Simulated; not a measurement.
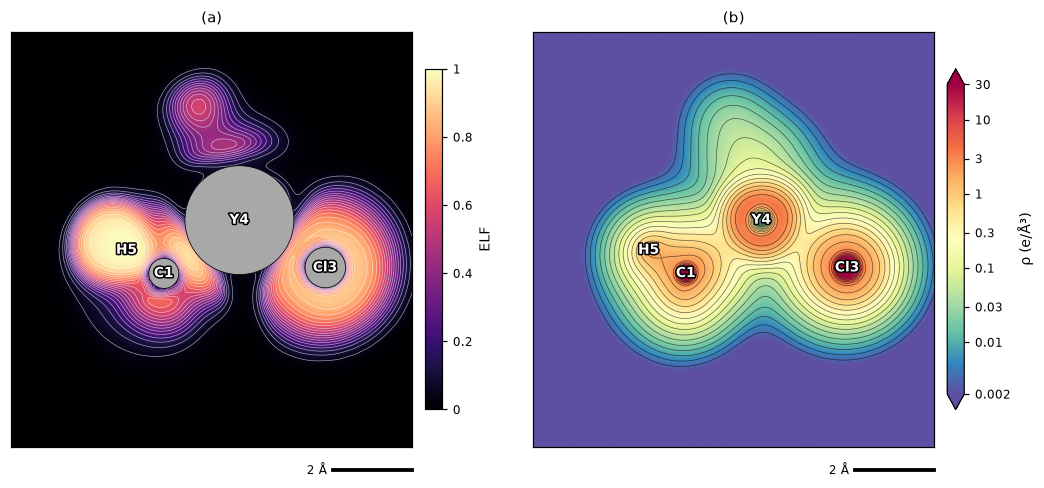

C₂H₆ClY. (a) ELF; (b) electron density on the plane of atoms C1, Y4 and Cl3. Grey discs cover the atomic cores in the ELF map.

Geometry: PBE0-D4/def2-SVP; core potentials replace the inner electrons of Y.

Method: isolated molecule in a Gaussian basis; Kohn-Sham density functional theory, functional PBE0.

Input

```
crystal:
  periodic: [false, false, false]
  atoms:
    - {symbol: C, position_ang: [0.365565, 1.820333, -0.468939]}
    - {symbol: C, position_ang: [-0.163632, -1.907890, -0.187966]}
    - {symbol: Cl, position_ang: [-0.737361, 0.368086, 3.159236]}
    - {symbol: "Y", position_ang: [0.387803, 0.015151, 0.994037]}
    - {symbol: H, position_ang: [0.733266, 1.548323, -1.477725]}
    - {symbol: H, position_ang: [0.950755, 2.699195, -0.136487]}
    - {symbol: H, position_ang: [-0.670471, 2.186602, -0.609518]}
    - {symbol: H, position_ang: [-0.884456, -1.653557, -0.990503]}
    - {symbol: H, position_ang: [0.708413, -2.358582, -0.704216]}
    - {symbol: H, position_ang: [-0.628222, -2.713205, 0.410183]}
basis:
  gaussian:
    orbitals: def2-TZVPD
output: {forces: true, orbitals: {seedname: orbitals}}
hamiltonian:
  xc: pbe0
```

Launched as:

```sh
dft run input.yaml --threads 2 --pin off --max-ram 5220MiB --events-out events.jsonl --progress --plain --runs-dir runs
```

> Describe what can be read from this map.

- Atoms in the plane: C, Cl, Y and H.
- C–Y (2.32 Å): the density is about 0.55 e/Å³ at the midpoint; the ELF peaks at about 0.95 in the valence shell of C, 0.7 Å from its nucleus, and is about 0.40 at the midpoint.
- Y–Cl (2.47 Å): the density is about 0.46 e/Å³ at the midpoint; the ELF peaks at about 0.85 in the valence shell of Cl, 0.8 Å from its nucleus, and is about 0.30 at the midpoint: a largely ionic contact.
- C–H (1.11 Å): ρ is about 1.8 e/Å³ halfway; the ELF climbs to about 1 towards the hydrogen, as it does in any bond to H: an ordinary covalent bond to hydrogen.

Cost: the run behind this (10 atoms in its input) took 8.4 s of wall time on 2 threads of Arm Neoverse V2. The host was shared, and the program was a development build.
